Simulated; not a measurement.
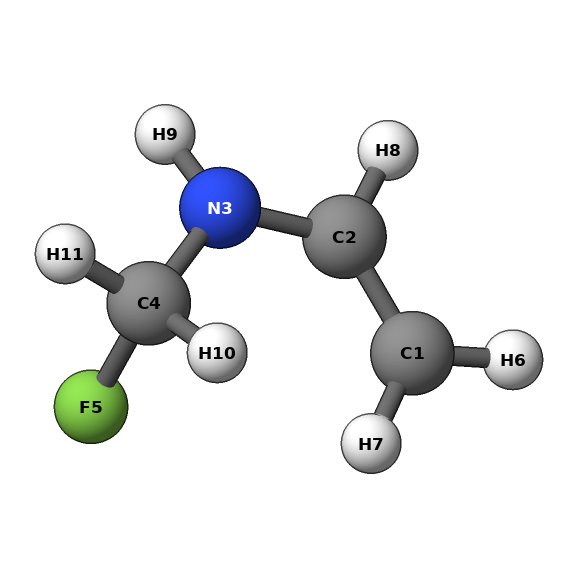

The questions are on Mulliken charges. Computed geometry: PBE0-D4/def2-TZVP optimisation. No frequency run is at hand to confirm it as a minimum. Properties computed with RKS r2SCAN-D4/def2-TZVPP.

List the Mulliken charges.

```json
{"atom": "C1", "value (e)": "−0.26"}
{"atom": "C2", "value (e)": "0.06"}
{"atom": "N3", "value (e)": "−0.24"}
{"atom": "C4", "value (e)": "0.22"}
{"atom": "F5", "value (e)": "−0.25"}
{"atom": "H6", "value (e)": "0.08"}
{"atom": "H7", "value (e)": "0.07"}
{"atom": "H8", "value (e)": "0.07"}
{"atom": "H9", "value (e)": "0.15"}
{"atom": "H10", "value (e)": "0.05"}
{"atom": "H11", "value (e)": "0.05"}
```

Mulliken values depend strongly on the basis set and can even reverse the polarity of a bond.

The r2SCAN-D4/def2-TZVPP single point behind this (11 atoms in its input) needed 3.5 s of wall time on 4 threads of Arm Neoverse V2. The host was shared, so the time is rough. The program was a development build.
